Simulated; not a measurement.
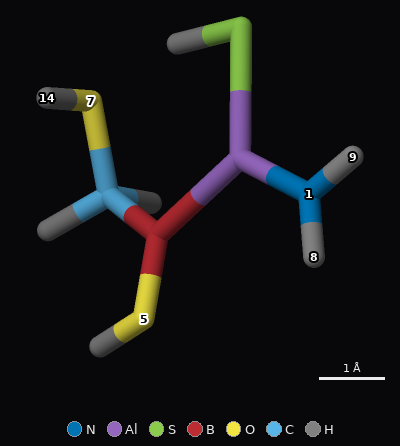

Figure 1. The structure as given in the input (stick view, seen at a tilt; atoms are numbered from 1 in the order of the input). Sticks mark near contacts.

Molecular dynamics, with input and output: CH7AlBNO2S (part 1 of 3)

CH7AlBNO2S, SMILES [NH2][Al]([SH])[B](O)CO, computed with RKS B3LYP-D4/STO-3G.

It belongs to a series of runs on one base structure; here: dynamics from the start. Figures and captions count atoms from 1; the log counts them from 0 in places.

The input
```yaml
crystal:
  periodic: [false, false, false]
  atoms:
    - { symbol: "N", position_ang: [-2.259336, 1.596989, -1.04091] }
    - { symbol: Al, position_ang: [-0.974032, 0.959553, -0.061529] }
    - { symbol: S, position_ang: [-0.541297, 1.879145, 1.775889] }
    - { symbol: B, position_ang: [0.154311, -0.651238, -0.561698] }
    - { symbol: O, position_ang: [0.085407, -1.253042, -1.780929] }
    - { symbol: C, position_ang: [1.158769, -1.270039, 0.555201] }
    - { symbol: O, position_ang: [1.701297, -0.28411, 1.538499] }
    - { symbol: H, position_ang: [-2.560943, 1.217985, -1.95868] }
    - { symbol: H, position_ang: [-2.86691, 2.403999, -0.802073] }
    - { symbol: H, position_ang: [0.474961, 0.968517, 1.969527] }
    - { symbol: H, position_ang: [0.727956, -2.050181, -1.835339] }
    - { symbol: H, position_ang: [0.590061, -1.992487, 1.181434] }
    - { symbol: H, position_ang: [2.002305, -1.854656, 0.112811] }
    - { symbol: H, position_ang: [2.294552, 0.300464, 0.936398] }
basis:
  gaussian: { orbitals: STO-3G }
hamiltonian:
  xc: b3lyp
  dispersion: d4
md:
  timestep: 0.5
  n_steps: 151
  ensemble: nvt_nose_hoover
  temperature: 200.0
  initial_velocities: maxwell_boltzmann
  seed: 10210
  nose_hoover: { tau: 20.0, chain_length: 3 }
```

Hardware: 1 thread of Arm Neoverse V1, 24 GiB of memory available, shared host.

Run as:
```bash
dft run input.yaml --threads 1 --pin off --max-ram 2048MiB --backend cpu --events-out ev --progress --plain --runs-dir out
```

Log
```
Engine: dft, aarch64-unknown-linux-gnu
Functional definition: B3LYP
  parameter a0 = 0.2
  parameter ax = 0.72
  parameter ac = 0.81
  exchange = (1 - a0 - ax)*slater_x + ax*b88_x + a0*exact_x
  correlation = (1 - ac)*vwn_rpa_c + ac*lyp_c
711 factors; integrals over basis functions are off by at most 2.0e-5 eV
mean field evaluation 1: about -24545.3001 eV, gradient 3.1e1 eV
mean field evaluation 2: about -24541.0252 eV, gradient 5.1e1 eV
mean field evaluation 4: about -24548.5509 eV, gradient 1.9e0 eV
mean field evaluation 8: about -24548.5126 eV, gradient 5.1e-2 eV
mean field evaluation 16: about -24548.5126 eV, gradient 3.2e-5 eV
mean field -24548.51259347 eV, -902.1411982307 hartree, gradient 3.2e-5 eV, S^2 0.000000; 0 other end points of the search recorded, 0 dependent functions left out
the calculation of the forces begins
reference -24548.51283106 eV, -902.1412069619 hartree; 35, 35 occupied and 15, 15 virtual orbitals, 711 factors
md step     0: t =     0.00 fs  T =   200.0 K  F+E_penalty+E_count = -24549.06544716 eV  E_kin = 0.310224 eV  conserved = -24548.75522316 eV  (25 SCF iters)
these checks for a lower state are left out or cut short: starts, cluster_reference, orbital_swaps, neighbouring_geometries, increment
711 factors; integrals over basis functions are off by at most 2.0e-5 eV
mean field -24548.50786266 eV, -902.1410243765 hartree, gradient 8.7e-6 eV, S^2 0.000000; 0 other end points of the search recorded, 0 dependent functions left out
the calculation of the forces begins
reference -24548.50810030 eV, -902.1410331095 hartree; 35, 35 occupied and 15, 15 virtual orbitals, 711 factors
md step     1: t =     0.50 fs  T =   197.1 K  F+E_penalty+E_count = -24549.06088117 eV  E_kin = 0.305732 eV  conserved = -24548.75514942 eV  (28 SCF iters, 3 dispersion substeps)
[... from here on the SCF iterations and repeated set-up lines of each step are left out, up to the last step ...]
md step     2: t =     1.00 fs  T =   189.0 K  F+E_penalty+E_count = -24549.04805910 eV  E_kin = 0.293094 eV  conserved = -24548.75497293 eV  (28 SCF iters, 3 dispersion substeps)
md step     3: t =     1.50 fs  T =   177.3 K  F+E_penalty+E_count = -24549.02969656 eV  E_kin = 0.274975 eV  conserved = -24548.75475619 eV  (28 SCF iters, 3 dispersion substeps)
md step     4: t =     2.00 fs  T =   164.2 K  F+E_penalty+E_count = -24549.00915070 eV  E_kin = 0.254678 eV  conserved = -24548.75457092 eV  (28 SCF iters, 3 dispersion substeps)
md step     5: t =     2.50 fs  T =   151.5 K  F+E_penalty+E_count = -24548.98930949 eV  E_kin = 0.235053 eV  conserved = -24548.75446763 eV  (28 SCF iters, 3 dispersion substeps)
md step     6: t =     3.00 fs  T =   140.4 K  F+E_penalty+E_count = -24548.97182138 eV  E_kin = 0.217754 eV  conserved = -24548.75445207 eV  (28 SCF iters, 3 dispersion substeps)
md step     7: t =     3.50 fs  T =   130.9 K  F+E_penalty+E_count = -24548.95698184 eV  E_kin = 0.203112 eV  conserved = -24548.75449334 eV  (28 SCF iters, 3 dispersion substeps)
md step     8: t =     4.00 fs  T =   122.9 K  F+E_penalty+E_count = -24548.94420918 eV  E_kin = 0.190602 eV  conserved = -24548.75454121 eV  (28 SCF iters, 3 dispersion substeps)
md step     9: t =     4.50 fs  T =   115.8 K  F+E_penalty+E_count = -24548.93279400 eV  E_kin = 0.179553 eV  conserved = -24548.75455775 eV  (28 SCF iters, 3 dispersion substeps)
md step    10: t =     5.00 fs  T =   109.4 K  F+E_penalty+E_count = -24548.92250225 eV  E_kin = 0.169745 eV  conserved = -24548.75452834 eV  (28 SCF iters, 3 dispersion substeps)
md step    11: t =     5.50 fs  T =   104.2 K  F+E_penalty+E_count = -24548.91379936 eV  E_kin = 0.161632 eV  conserved = -24548.75446725 eV  (21 SCF iters, 3 dispersion substeps)
md step    12: t =     6.00 fs  T =   100.7 K  F+E_penalty+E_count = -24548.90764806 eV  E_kin = 0.156148 eV  conserved = -24548.75440475 eV  (21 SCF iters, 3 dispersion substeps)
md step    13: t =     6.50 fs  T =    99.5 K  F+E_penalty+E_count = -24548.90503652 eV  E_kin = 0.154260 eV  conserved = -24548.75437380 eV  (21 SCF iters, 3 dispersion substeps)
md step    14: t =     7.00 fs  T =   100.9 K  F+E_penalty+E_count = -24548.90645775 eV  E_kin = 0.156456 eV  conserved = -24548.75439628 eV  (20 SCF iters, 3 dispersion substeps)
md step    15: t =     7.50 fs  T =   104.7 K  F+E_penalty+E_count = -24548.91155988 eV  E_kin = 0.162403 eV  conserved = -24548.75447412 eV  (22 SCF iters, 3 dispersion substeps)
md step    16: t =     8.00 fs  T =   110.2 K  F+E_penalty+E_count = -24548.91910926 eV  E_kin = 0.170913 eV  conserved = -24548.75458724 eV  (22 SCF iters, 3 dispersion substeps)
md step    17: t =     8.50 fs  T =   116.2 K  F+E_penalty+E_count = -24548.92729419 eV  E_kin = 0.180223 eV  conserved = -24548.75470243 eV  (22 SCF iters, 3 dispersion substeps)
md step    18: t =     9.00 fs  T =   121.5 K  F+E_penalty+E_count = -24548.93425605 eV  E_kin = 0.188515 eV  conserved = -24548.75478333 eV  (22 SCF iters, 3 dispersion substeps)
md step    19: t =     9.50 fs  T =   125.4 K  F+E_penalty+E_count = -24548.93865226 eV  E_kin = 0.194461 eV  conserved = -24548.75480773 eV  (22 SCF iters, 3 dispersion substeps)
md step    20: t =    10.00 fs  T =   127.4 K  F+E_penalty+E_count = -24548.94000708 eV  E_kin = 0.197565 eV  conserved = -24548.75477753 eV  (25 SCF iters, 3 dispersion substeps)
md step    21: t =    10.50 fs  T =   127.7 K  F+E_penalty+E_count = -24548.93868907 eV  E_kin = 0.198149 eV  conserved = -24548.75471826 eV  (22 SCF iters, 3 dispersion substeps)
md step    22: t =    11.00 fs  T =   127.0 K  F+E_penalty+E_count = -24548.93552255 eV  E_kin = 0.196981 eV  conserved = -24548.75466637 eV  (22 SCF iters, 3 dispersion substeps)
md step    23: t =    11.50 fs  T =   125.6 K  F+E_penalty+E_count = -24548.93123809 eV  E_kin = 0.194755 eV  conserved = -24548.75464643 eV  (21 SCF iters, 3 dispersion substeps)
md step    24: t =    12.00 fs  T =   123.6 K  F+E_penalty+E_count = -24548.92608565 eV  E_kin = 0.191710 eV  conserved = -24548.75465908 eV  (21 SCF iters, 3 dispersion substeps)
md step    25: t =    12.50 fs  T =   121.0 K  F+E_penalty+E_count = -24548.91982961 eV  E_kin = 0.187626 eV  conserved = -24548.75467874 eV  (22 SCF iters, 3 dispersion substeps)
md step    26: t =    13.00 fs  T =   117.4 K  F+E_penalty+E_count = -24548.91212889 eV  E_kin = 0.182178 eV  conserved = -24548.75467069 eV  (28 SCF iters, 3 dispersion substeps)
md step    27: t =    13.50 fs  T =   113.1 K  F+E_penalty+E_count = -24548.90306222 eV  E_kin = 0.175451 eV  conserved = -24548.75461316 eV  (28 SCF iters, 3 dispersion substeps)
md step    28: t =    14.00 fs  T =   108.5 K  F+E_penalty+E_count = -24548.89348311 eV  E_kin = 0.168280 eV  conserved = -24548.75450699 eV  (21 SCF iters, 3 dispersion substeps)
md step    29: t =    14.50 fs  T =   104.6 K  F+E_penalty+E_count = -24548.88500850 eV  E_kin = 0.162256 eV  conserved = -24548.75437931 eV  (21 SCF iters, 3 dispersion substeps)
md step    30: t =    15.00 fs  T =   102.7 K  F+E_penalty+E_count = -24548.87960767 eV  E_kin = 0.159329 eV  conserved = -24548.75427225 eV  (21 SCF iters, 3 dispersion substeps)
md step    31: t =    15.50 fs  T =   103.9 K  F+E_penalty+E_count = -24548.87894357 eV  E_kin = 0.161176 eV  conserved = -24548.75422799 eV  (21 SCF iters, 3 dispersion substeps)
md step    32: t =    16.00 fs  T =   108.7 K  F+E_penalty+E_count = -24548.88370636 eV  E_kin = 0.168537 eV  conserved = -24548.75427153 eV  (21 SCF iters, 3 dispersion substeps)
md step    33: t =    16.50 fs  T =   116.6 K  F+E_penalty+E_count = -24548.89320140 eV  E_kin = 0.180805 eV  conserved = -24548.75440059 eV  (21 SCF iters, 3 dispersion substeps)
md step    34: t =    17.00 fs  T =   126.4 K  F+E_penalty+E_count = -24548.90537228 eV  E_kin = 0.196019 eV  conserved = -24548.75458163 eV  (27 SCF iters, 3 dispersion substeps)
md step    35: t =    17.50 fs  T =   136.3 K  F+E_penalty+E_count = -24548.91730539 eV  E_kin = 0.211342 eV  conserved = -24548.75476044 eV  (28 SCF iters, 3 dispersion substeps)
md step    36: t =    18.00 fs  T =   144.3 K  F+E_penalty+E_count = -24548.92607060 eV  E_kin = 0.223865 eV  conserved = -24548.75488070 eV  (28 SCF iters, 3 dispersion substeps)
md step    37: t =    18.50 fs  T =   149.2 K  F+E_penalty+E_count = -24548.92960830 eV  E_kin = 0.231486 eV  conserved = -24548.75490528 eV  (28 SCF iters, 3 dispersion substeps)
md step    38: t =    19.00 fs  T =   150.5 K  F+E_penalty+E_count = -24548.92732280 eV  E_kin = 0.233498 eV  conserved = -24548.75483290 eV  (28 SCF iters, 3 dispersion substeps)
md step    39: t =    19.50 fs  T =   148.7 K  F+E_penalty+E_count = -24548.92012870 eV  E_kin = 0.230676 eV  conserved = -24548.75469839 eV  (28 SCF iters, 3 dispersion substeps)
md step    40: t =    20.00 fs  T =   144.9 K  F+E_penalty+E_count = -24548.90992978 eV  E_kin = 0.224783 eV  conserved = -24548.75455844 eV  (28 SCF iters, 3 dispersion substeps)
md step    41: t =    20.50 fs  T =   140.4 K  F+E_penalty+E_count = -24548.89876564 eV  E_kin = 0.217767 eV  conserved = -24548.75446218 eV  (26 SCF iters, 3 dispersion substeps)
md step    42: t =    21.00 fs  T =   136.0 K  F+E_penalty+E_count = -24548.88804217 eV  E_kin = 0.210998 eV  conserved = -24548.75442995 eV  (21 SCF iters, 3 dispersion substeps)
md step    43: t =    21.50 fs  T =   132.1 K  F+E_penalty+E_count = -24548.87819259 eV  E_kin = 0.204929 eV  conserved = -24548.75444732 eV  (29 SCF iters, 3 dispersion substeps)
md step    44: t =    22.00 fs  T =   128.5 K  F+E_penalty+E_count = -24548.86887297 eV  E_kin = 0.199256 eV  conserved = -24548.75447747 eV  (29 SCF iters, 3 dispersion substeps)
md step    45: t =    22.50 fs  T =   124.7 K  F+E_penalty+E_count = -24548.85951476 eV  E_kin = 0.193446 eV  conserved = -24548.75448296 eV  (29 SCF iters, 3 dispersion substeps)
md step    46: t =    23.00 fs  T =   120.8 K  F+E_penalty+E_count = -24548.84990985 eV  E_kin = 0.187303 eV  conserved = -24548.75444312 eV  (28 SCF iters, 3 dispersion substeps)
md step    47: t =    23.50 fs  T =   116.9 K  F+E_penalty+E_count = -24548.84054612 eV  E_kin = 0.181305 eV  conserved = -24548.75436283 eV  (28 SCF iters, 3 dispersion substeps)
md step    48: t =    24.00 fs  T =   113.8 K  F+E_penalty+E_count = -24548.83255668 eV  E_kin = 0.176571 eV  conserved = -24548.75426705 eV  (28 SCF iters, 3 dispersion substeps)
md step    49: t =    24.50 fs  T =   112.5 K  F+E_penalty+E_count = -24548.82733291 eV  E_kin = 0.174486 eV  conserved = -24548.75419193 eV  (22 SCF iters, 3 dispersion substeps)
md step    50: t =    25.00 fs  T =   113.6 K  F+E_penalty+E_count = -24548.82597007 eV  E_kin = 0.176166 eV  conserved = -24548.75416753 eV  (21 SCF iters, 3 dispersion substeps)
md step    51: t =    25.50 fs  T =   117.3 K  F+E_penalty+E_count = -24548.82879642 eV  E_kin = 0.181989 eV  conserved = -24548.75420347 eV  (22 SCF iters, 3 dispersion substeps)
md step    52: t =    26.00 fs  T =   123.4 K  F+E_penalty+E_count = -24548.83520448 eV  E_kin = 0.191415 eV  conserved = -24548.75428482 eV  (22 SCF iters, 3 dispersion substeps)
md step    53: t =    26.50 fs  T =   131.0 K  F+E_penalty+E_count = -24548.84387249 eV  E_kin = 0.203188 eV  conserved = -24548.75437699 eV  (22 SCF iters, 3 dispersion substeps)
md step    54: t =    27.00 fs  T =   139.2 K  F+E_penalty+E_count = -24548.85329042 eV  E_kin = 0.215839 eV  conserved = -24548.75444241 eV  (21 SCF iters, 3 dispersion substeps)
md step    55: t =    27.50 fs  T =   147.2 K  F+E_penalty+E_count = -24548.86234090 eV  E_kin = 0.228254 eV  conserved = -24548.75445931 eV  (21 SCF iters, 3 dispersion substeps)
md step    56: t =    28.00 fs  T =   154.7 K  F+E_penalty+E_count = -24548.87064019 eV  E_kin = 0.240013 eV  conserved = -24548.75443429 eV  (21 SCF iters, 3 dispersion substeps)
md step    57: t =    28.50 fs  T =   162.0 K  F+E_penalty+E_count = -24548.87844455 eV  E_kin = 0.251308 eV  conserved = -24548.75440023 eV  (21 SCF iters, 3 dispersion substeps)
md step    58: t =    29.00 fs  T =   169.2 K  F+E_penalty+E_count = -24548.88615363 eV  E_kin = 0.262473 eV  conserved = -24548.75439868 eV  (21 SCF iters, 3 dispersion substeps)
md step    59: t =    29.50 fs  T =   176.2 K  F+E_penalty+E_count = -24548.89368374 eV  E_kin = 0.273382 eV  conserved = -24548.75445240 eV  (20 SCF iters, 3 dispersion substeps)
md step    60: t =    30.00 fs  T =   182.5 K  F+E_penalty+E_count = -24548.90010498 eV  E_kin = 0.283088 eV  conserved = -24548.75455109 eV  (21 SCF iters, 3 dispersion substeps)
md step    61: t =    30.50 fs  T =   186.9 K  F+E_penalty+E_count = -24548.90379737 eV  E_kin = 0.289979 eV  conserved = -24548.75465224 eV  (28 SCF iters, 3 dispersion substeps)
md step    62: t =    31.00 fs  T =   188.5 K  F+E_penalty+E_count = -24548.90309805 eV  E_kin = 0.292399 eV  conserved = -24548.75470303 eV  (28 SCF iters, 3 dispersion substeps)
md step    63: t =    31.50 fs  T =   186.6 K  F+E_penalty+E_count = -24548.89711632 eV  E_kin = 0.289448 eV  conserved = -24548.75466815 eV  (26 SCF iters, 3 dispersion substeps)
md step    64: t =    32.00 fs  T =   181.5 K  F+E_penalty+E_count = -24548.88630112 eV  E_kin = 0.281541 eV  conserved = -24548.75454558 eV  (28 SCF iters, 3 dispersion substeps)
md step    65: t =    32.50 fs  T =   174.4 K  F+E_penalty+E_count = -24548.87248564 eV  E_kin = 0.270467 eV  conserved = -24548.75436876 eV  (28 SCF iters, 3 dispersion substeps)
md step    66: t =    33.00 fs  T =   166.9 K  F+E_penalty+E_count = -24548.85837149 eV  E_kin = 0.258886 eV  conserved = -24548.75419422 eV  (28 SCF iters, 3 dispersion substeps)
md step    67: t =    33.50 fs  T =   160.8 K  F+E_penalty+E_count = -24548.84664702 eV  E_kin = 0.249463 eV  conserved = -24548.75408062 eV  (22 SCF iters, 3 dispersion substeps)
md step    68: t =    34.00 fs  T =   157.3 K  F+E_penalty+E_count = -24548.83907017 eV  E_kin = 0.243967 eV  conserved = -24548.75406514 eV  (21 SCF iters, 3 dispersion substeps)
md step    69: t =    34.50 fs  T =   156.5 K  F+E_penalty+E_count = -24548.83587070 eV  E_kin = 0.242674 eV  conserved = -24548.75414933 eV  (28 SCF iters, 3 dispersion substeps)
```

Cost: the B3LYP-D4/STO-3G dynamics run behind this (14 atoms in its input) took 10 min of wall time on one thread of Arm Neoverse V1. The machine was shared, so the time is rough. The program was a development build.
